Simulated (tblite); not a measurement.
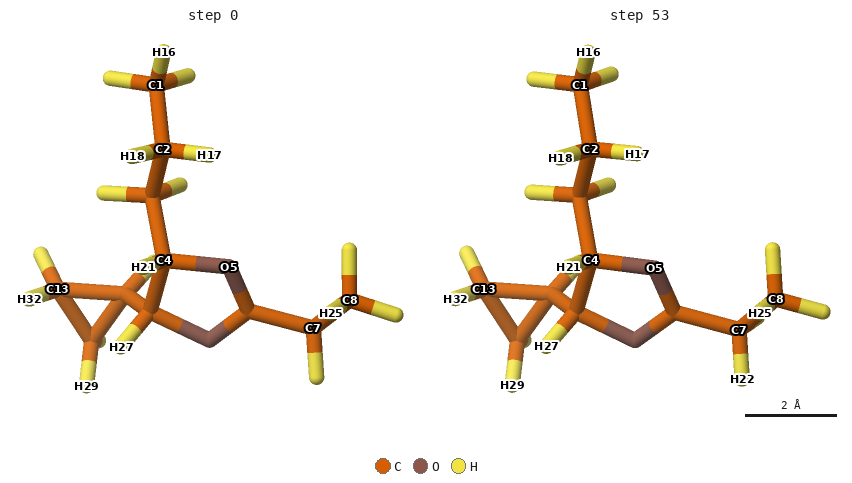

The structure of C11H19O2 (charge +1) before (left) and after (right) a relaxation, at one scale.

A stick model, seen at a tilt.

Theory: GFN2-xTB geometry optimisation, gas phase (tblite 0.8.0). 

Question: Describe what moved and what it gained.

Answer: The largest moves after the best rigid fit, 0.10 Å, are those of H atoms. Largest moves by element: H 0.10 Å, C 0.04 Å, O 0.04 Å. Among the contacts that change: C–H 1.115 → 1.097 Å, C–H 1.063 → 1.078 Å, C–H 1.084 → 1.095 Å, C–O 1.460 → 1.452 Å. The energy falls by 3.74 kJ/mol in 53 geometry steps. The run took 0.64 s on 2 threads of AMD EPYC 7B13, with other jobs on the host.
